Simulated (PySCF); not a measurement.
## Electronic structure of PO (charge −1, triplet) in real space

```xyz
2

P     0.0000    0.0000   -0.5377
O     0.0000    0.0000    1.0413
```

Theory: PBE0/aug-cc-pVDZ-DK/X2C, spin-free X2C-1e, Gaussian nucleus, at a bond length of 1.579 Å in PySCF 2.14.0.

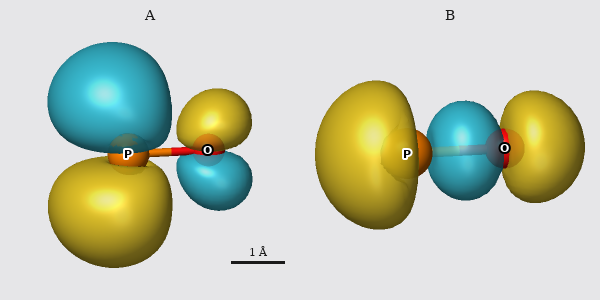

Figure 1. Two frontier α-spin orbitals, each drawn at the value that holds 80 % of its norm (yellow and cyan are the two phases), in no order; of a degenerate pair one member is drawn.

### Label each orbital by symmetry, say whether it is occupied, and order them by energy.

Orbital B: σ, occupied in this spin, −3.98 eV; shared between the atoms (P 45 %, O 55 %).
Orbital A: π, occupied in this spin, 0.74 eV; mainly on P (85 %).

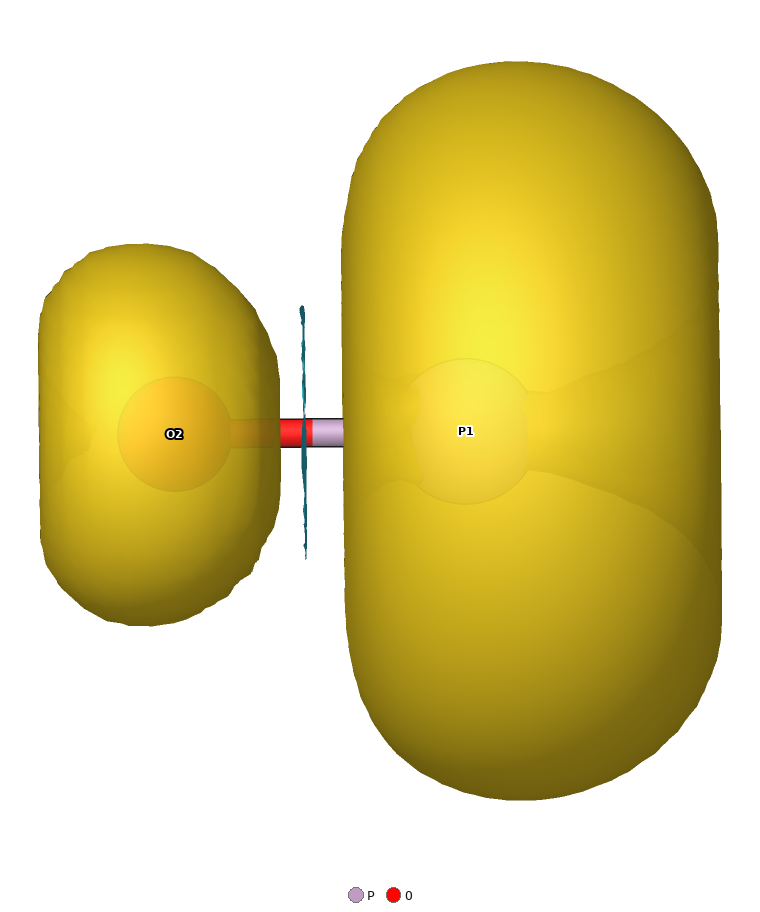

Figure 2. Isosurfaces of the spin density at +0.015 (yellow) and −0.015 e/Å³ (cyan), seen from one side.

### Which atoms carry the spin?

The unpaired spin (2 electrons) lies mostly on P1 (about 1.5) and O2 (about 0.5), in electrons by Hirshfeld's partition.

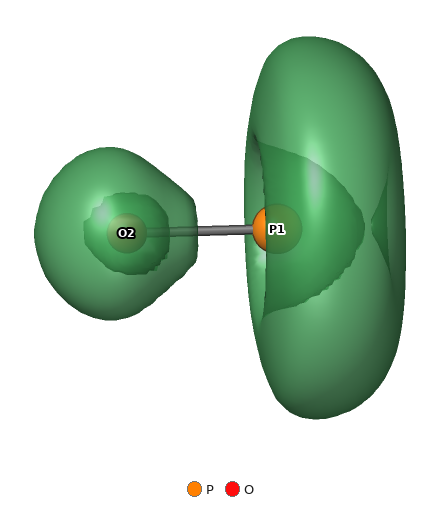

Figure 3. Isosurface of the ELF at 0.75 (green), seen from one side. Only the valence region is drawn (cores and ρ < 0.01 e/Å³ removed).

### Where are the electrons localised?

The ELF exceeds this value in one ring or bowl of non-bonding electrons around P and one region wrapped around O (its lone pairs, merged into a ring or cap). Profiles from the grid: P–O (1.58 Å): the ELF peaks at about 0.85 between the atoms; a short, strongly polar bond.
